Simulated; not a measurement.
# Calculations on BSiNH7F

**1. Relaxation**

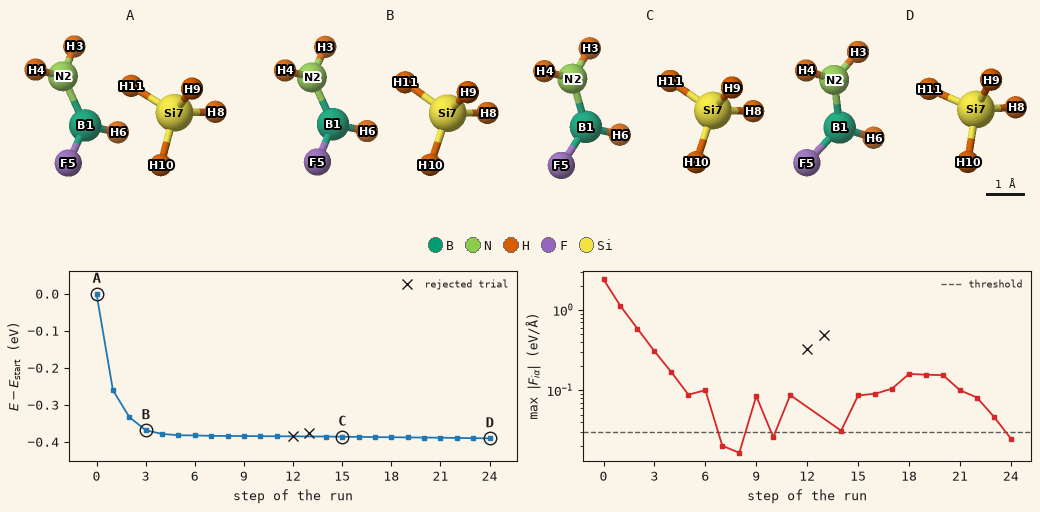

Frames of a relaxation of BSiNH7F, marked on the history of the run. The picture is a ball-and-stick view, seen at a tilt.

The run was meant to prepare an end point of a later path (reaction) calculation, from a guessed geometry; whether the relaxed structure still is that end point isn't judged here.

Computed with an electronic-structure code, RKS B3LYP/def2-SVP.

Input
```yaml
crystal:
  periodic: [false, false, false]
  atoms:
    - { symbol: B, position_ang: [0.093333, -0.253905, 0.287884] }
    - { symbol: "N", position_ang: [0.087793, -0.781084, 1.657438] }
    - { symbol: H, position_ang: [-0.76498, -1.041123, 2.132357] }
    - { symbol: H, position_ang: [0.932655, -0.885188, 2.20504] }
    - { symbol: F, position_ang: [1.259859, 0.074624, -0.270015] }
    - { symbol: H, position_ang: [-0.927802, -0.132662, -0.338316] }
    - { symbol: Si, position_ang: [-0.401548, 2.790147, 0.984464] }
    - { symbol: H, position_ang: [-1.783803, 2.905667, 0.432549] }
    - { symbol: H, position_ang: [-0.189511, 3.879724, 1.985715] }
    - { symbol: H, position_ang: [0.584096, 2.942367, -0.122546] }
    - { symbol: H, position_ang: [-0.236393, 1.474432, 1.62733] }
basis:
  gaussian: { orbitals: def2-SVP }
hamiltonian:
  xc: b3lyp
relax:
  f_tol: 0.03
  max_steps: 50
```

Run as
```bash
dft run input.yaml --threads 2 --pin off --max-ram 3072MiB --backend cpu --events-out ev --progress --plain --runs-dir out
```

Describe the path.

Answer. Over 22 accepted moves (24 points after the start) the energy falls by 0.390 eV. The largest force component goes from 2.4 to 0.025 eV/Å. The line search rejected the trial steps at points 12, 13 of the run, counted from 0. The forces were under the threshold at step 7 (counted from 0), but the run went on from there. The largest move after the best rigid fit is that of F5, 1.45 Å. Largest moves by element: F 1.45 Å, H 0.91 Å, B 0.86 Å, Si 0.72 Å, N 0.30 Å. Some distances before and after: B1–N2 1.468 → 1.395 Å, Si7–H11 1.474 → 1.490 Å, B1–F5 1.334 → 1.341 Å. From step 0 to 3: H atoms move most (0.51 Å), energy −0.368 eV. From step 3 to 15: F5 moves most (0.59 Å), energy −0.018 eV. From step 15 to 24: F5 moves most (0.52 Å), energy −0.004 eV.

Limits of the set-up: the start holds two separate molecules, 2.2 Å apart at their closest, whose relative position is a soft coordinate and is computed without a dispersion correction.

**2. Relaxation**

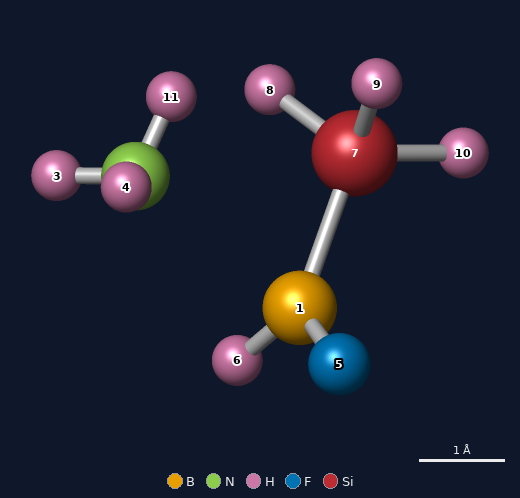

This is the input geometry for a relaxation of BSiNH7F. The picture is a ball-and-stick view, seen at a tilt.

The run was meant to prepare an end point of a later path (reaction) calculation, from a guessed geometry; whether the relaxed structure still is that end point isn't judged here.

The calculation used RKS B3LYP/def2-SVP.

The input:
```yaml
crystal:
  periodic: [false, false, false]
  atoms:
    - { symbol: B, position_ang: [0.160014, 0.513133, -0.375091] }
    - { symbol: "N", position_ang: [-0.257773, -0.058264, 2.268737] }
    - { symbol: H, position_ang: [-1.112389, -0.552435, 2.525103] }
    - { symbol: H, position_ang: [0.525753, -0.512408, 2.739046] }
    - { symbol: F, position_ang: [1.405692, 0.064321, -0.543055] }
    - { symbol: H, position_ang: [-0.727069, -0.187743, -0.815332] }
    - { symbol: Si, position_ang: [-0.174174, 2.312039, 0.375332] }
    - { symbol: H, position_ang: [-1.539868, 2.396005, 0.985138] }
    - { symbol: H, position_ang: [0.811826, 2.691191, 1.439927] }
    - { symbol: H, position_ang: [-0.109395, 3.399448, -0.65807] }
    - { symbol: H, position_ang: [-0.328917, 0.907713, 2.640164] }
basis:
  gaussian: { orbitals: def2-SVP }
hamiltonian:
  xc: b3lyp
relax:
  f_tol: 0.03
  max_steps: 50
```

Launched with:
```bash
dft run input.yaml --threads 2 --pin off --max-ram 3072MiB --backend cpu --events-out ev --progress --plain --runs-dir out
```

> Predict the outcome.

Over 12 accepted moves (14 points after the start) the energy falls by 76.9 kJ/mol. Largest force component: 0.91 eV/Å at the start, 0.0087 eV/Å at the end. The line search rejected the trial steps at points 11, 13 of the run, counted from 0. The largest move after the best rigid fit is that of H4, 1.06 Å. By element the largest moves are H 1.06 Å, B 0.76 Å, F 0.67 Å, N 0.37 Å, Si 0.20 Å. Near-neighbour distances that change, for instance: B1–N2 2.737 → 1.670 Å, B1–Si7 1.978 → 2.060 Å, B1–F5 1.335 → 1.398 Å, B1–H6 1.213 → 1.227 Å. New bonds form, among them: B1–N2 (2.74 → 1.67 Å). Bond angles that change, for instance: H6–B1–Si7 122.7° → 112.7°, F5–B1–Si7 120.8° → 114.8°, H8–Si7–H9 107.2° → 104.6°. Cost: 43 s on 2 threads of Intel(R) Xeon(R) Platinum 8375C CPU @ 2.90GHz (Ice Lake), on a shared host, peak memory 0.2 GiB.

Step by step:

```json
{"step": "0", "E − E(0), kJ/mol": "0.00", "largest force component, eV/Å": "0.9148", "note": ""}
{"step": "1", "E − E(0), kJ/mol": "-7.91", "largest force component, eV/Å": "1.1001", "note": ""}
{"step": "2", "E − E(0), kJ/mol": "-16.82", "largest force component, eV/Å": "1.0501", "note": ""}
{"step": "3", "E − E(0), kJ/mol": "-34.59", "largest force component, eV/Å": "0.7843", "note": ""}
{"step": "4", "E − E(0), kJ/mol": "-53.34", "largest force component, eV/Å": "0.8640", "note": ""}
{"step": "5", "E − E(0), kJ/mol": "-55.49", "largest force component, eV/Å": "1.8850", "note": ""}
{"step": "6", "E − E(0), kJ/mol": "-66.39", "largest force component, eV/Å": "0.4802", "note": ""}
{"step": "7", "E − E(0), kJ/mol": "-69.54", "largest force component, eV/Å": "0.4572", "note": ""}
{"step": "8", "E − E(0), kJ/mol": "-71.34", "largest force component, eV/Å": "0.5635", "note": ""}
{"step": "9", "E − E(0), kJ/mol": "-74.53", "largest force component, eV/Å": "0.3187", "note": ""}
{"step": "10", "E − E(0), kJ/mol": "-76.28", "largest force component, eV/Å": "0.1343", "note": ""}
{"step": "11", "E − E(0), kJ/mol": "-75.80", "largest force component, eV/Å": "0.2776", "note": "rejected"}
{"step": "12", "E − E(0), kJ/mol": "-76.85", "largest force component, eV/Å": "0.0432", "note": ""}
{"step": "13", "E − E(0), kJ/mol": "-76.82", "largest force component, eV/Å": "0.1741", "note": "rejected"}
{"step": "14", "E − E(0), kJ/mol": "-76.95", "largest force component, eV/Å": "0.0087", "note": ""}
```

The structure at the end:

```xyz
11

B     0.1113    0.4435    0.3793
N    -0.1176   -0.1333    1.9294
H    -1.0945   -0.0551    2.2244
H     0.1484   -1.1230    1.9601
F     1.4469    0.1219    0.1201
H    -0.6978   -0.2015   -0.2811
Si   -0.3031    2.4617    0.3937
H    -1.7138    2.7394    0.8467
H     0.5640    3.2451    1.3456
H    -0.1553    3.1112   -0.9467
H     0.4651    0.3631    2.6104
```

After the run, drawn alike:

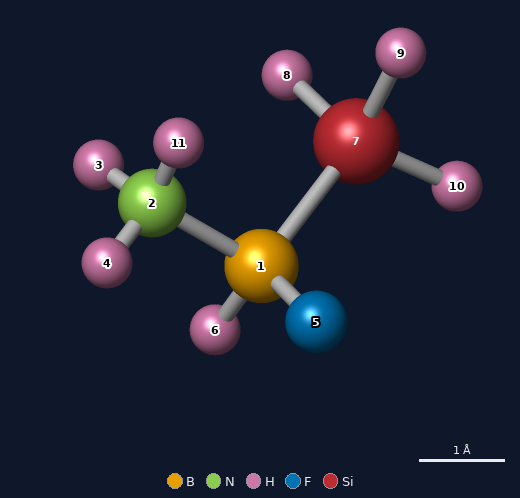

Limits of the set-up: the start holds two separate molecules, 2.4 Å apart at their closest, whose relative position is a soft coordinate and is computed without a dispersion correction.

**3. Path**

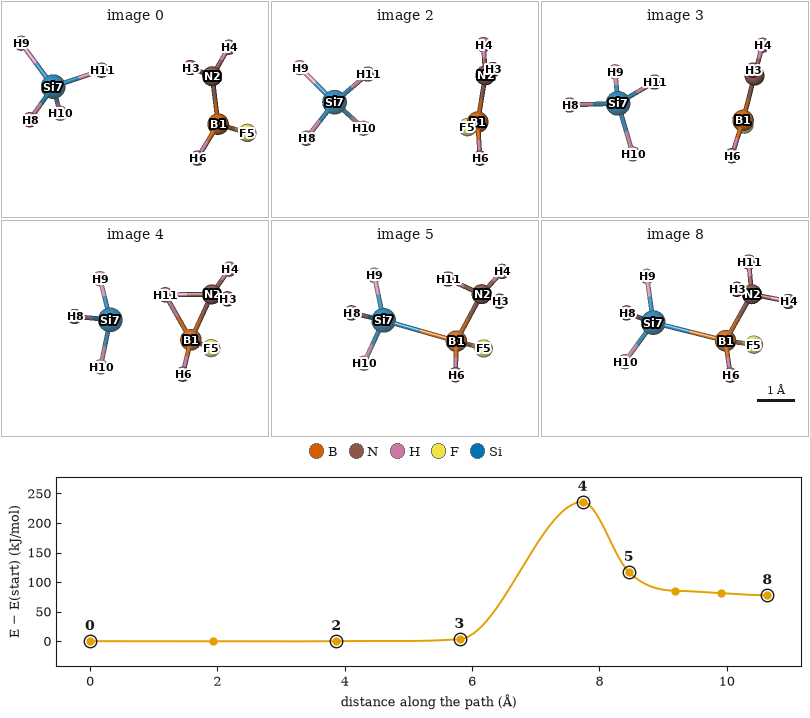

A search for the minimum-energy path of BSiNH₇F, made up at the start of BNH3F and SiH4 by the nudged elastic band. Images are numbered from 0 (start) to 8 (end). Style: ball-and-stick. Shown from a free direction.

These are results of RKS B3LYP/def2-SVP, not measurements. Settings: 7 movable images; climbing image; force threshold 0.03 eV/Å; iteration limit 60; starting path through a guess of the saddle point.

Question: Read off the barrier and say what moves.

Answer: Breaking: Si7–H11 (1.49 → 1.89 at the top → 3.15 Å). Forming: B1–Si7 (4.73 → 2.33 at the top → 2.06 Å), N2–H11 (3.17 → 1.32 at the top → 1.02 Å). The highest point, image 4, lies 235.8 kJ/mol above the start and 158.1 kJ/mol above the end; the end is at +77.7 kJ/mol relative to the start. The band converged in 50 iterations. The largest component of the band force went from 28 to 0.018 eV/Å. The climbing image converged on the top of the path. Its vibrational analysis gives one imaginary mode (1463i cm⁻¹), as a transition state must have.

Limits of the set-up: the start holds two separate molecules, 3.0 Å apart at their closest, whose relative position is a soft coordinate and is computed without a dispersion correction.
